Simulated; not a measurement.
# C2H8Mg: the cost of one run

All numbers below are computed with an electronic-structure code (RKS PBE-D4/def2-SVP).

### 1 The system as given

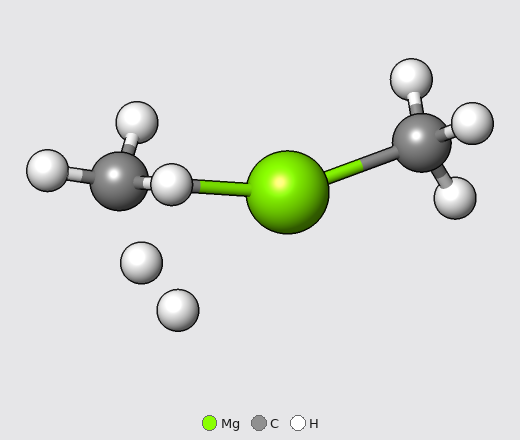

Start, viewed from a chosen angle; magnesium green, carbon grey, hydrogen white.

As a file:

```xyz
11

Mg   -0.4121   -0.1362   -0.1259
C     1.3312    1.4693    0.7548
C    -1.3315   -2.0007   -0.5127
H     0.5656    1.8963   -0.3292
H    -0.1147    1.9110   -1.0511
H     1.7556    0.5206    0.3850
H     2.1223    2.0935    1.1606
H     0.5716    1.2860    1.5309
H    -1.8791   -2.4096    0.3339
H    -2.0301   -1.8981   -1.3404
H    -0.5787   -2.7321   -0.8060
```

### 2 A restrained relaxation towards end A

Springs on the bonds that form and break draw the guess towards this end; the thresholds are loose.

input.yaml

```yaml
crystal:
  periodic: [false, false, false]
  atoms:
    - { symbol: Mg, position_ang: [-0.4121, -0.1362, -0.1259] }
    - { symbol: C, position_ang: [1.3312, 1.4693, 0.7548] }
    - { symbol: C, position_ang: [-1.3315, -2.0007, -0.5127] }
    - { symbol: H, position_ang: [0.5656, 1.8963, -0.3292] }
    - { symbol: H, position_ang: [-0.1147, 1.911, -1.0511] }
    - { symbol: H, position_ang: [1.7556, 0.5206, 0.385] }
    - { symbol: H, position_ang: [2.1223, 2.0935, 1.1606] }
    - { symbol: H, position_ang: [0.5716, 1.286, 1.5309] }
    - { symbol: H, position_ang: [-1.8791, -2.4096, 0.3339] }
    - { symbol: H, position_ang: [-2.0301, -1.8981, -1.3404] }
    - { symbol: H, position_ang: [-0.5787, -2.7321, -0.806] }
basis:
  gaussian: { orbitals: def2-SVP }
hamiltonian:
  xc: pbe
  dispersion: d4
relax:
  f_tol: 0.15
  max_steps: 25
  restrain:
    - { distance: [0, 4], at: 3.02, k: 30.0 }
    - { distance: [3, 1], at: 2.37, k: 30.0 }
    - { distance: [0, 1], at: 2.17, k: 30.0 }
    - { distance: [3, 4], at: 0.62, k: 30.0 }
output:
  orbitals: {}
```

Started as:

```console
dft run input.yaml --threads 2 --pin off --max-ram 3072MiB --backend cpu --events-out ev --progress --plain --runs-dir out
```

Q: Estimate wall time and peak memory on 2 threads of Arm Neoverse V2, shared host.

About 11 s, with a peak of 0.12 GiB.
